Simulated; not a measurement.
```sh
dft run in.yaml --threads 2 --pin off --events-out ev --progress --plain --max-ram 4352MiB
```

```yaml
crystal:
  periodic: [false, false, false]
  atoms:
    - {symbol: C, position_ang: [-0.181726, 1.083720, 0.015327]}
    - {symbol: Al, position_ang: [0.213831, -0.684142, 0.068687]}
    - {symbol: F, position_ang: [1.440322, -1.463087, 0.925681]}
    - {symbol: Cl, position_ang: [-0.842253, -2.262475, -0.999672]}
    - {symbol: H, position_ang: [0.372992, 1.841784, 0.566224]}
    - {symbol: H, position_ang: [-1.003168, 1.484201, -0.576248]}
basis:
  gaussian: {orbitals: "def2-TZVPPD.json"}
total_charge: -1
hamiltonian: {xc: r2scan, dispersion: d4}
```

What structure does this define?

The species is CH2AlClF(-). The point group is Cs. All atoms lie on one plane. Coordination: 1 C trigonal planar; 1 Al trigonal planar.

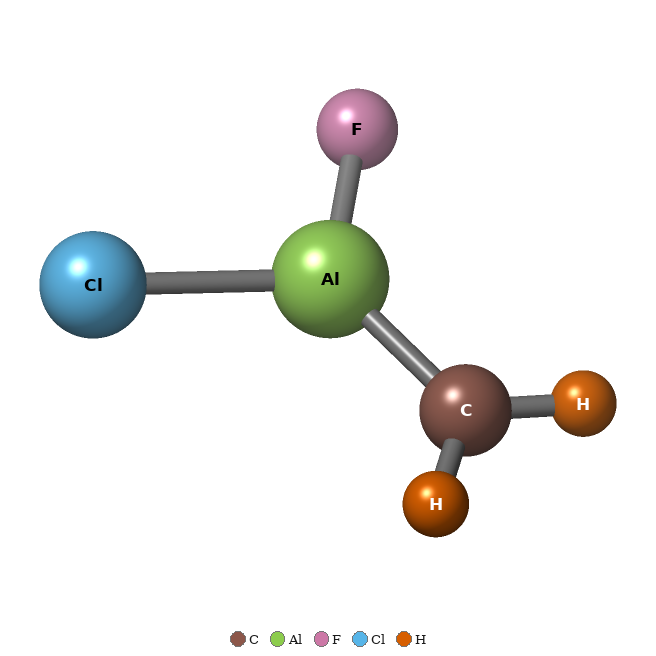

Time and hardware: a run of the r2SCAN-D4/def2-TZVPPD calculation behind this (6 atoms in its input) took 6.5 s of wall time on 2 threads of Arm Neoverse V2. The host was shared, and the program was a development build.
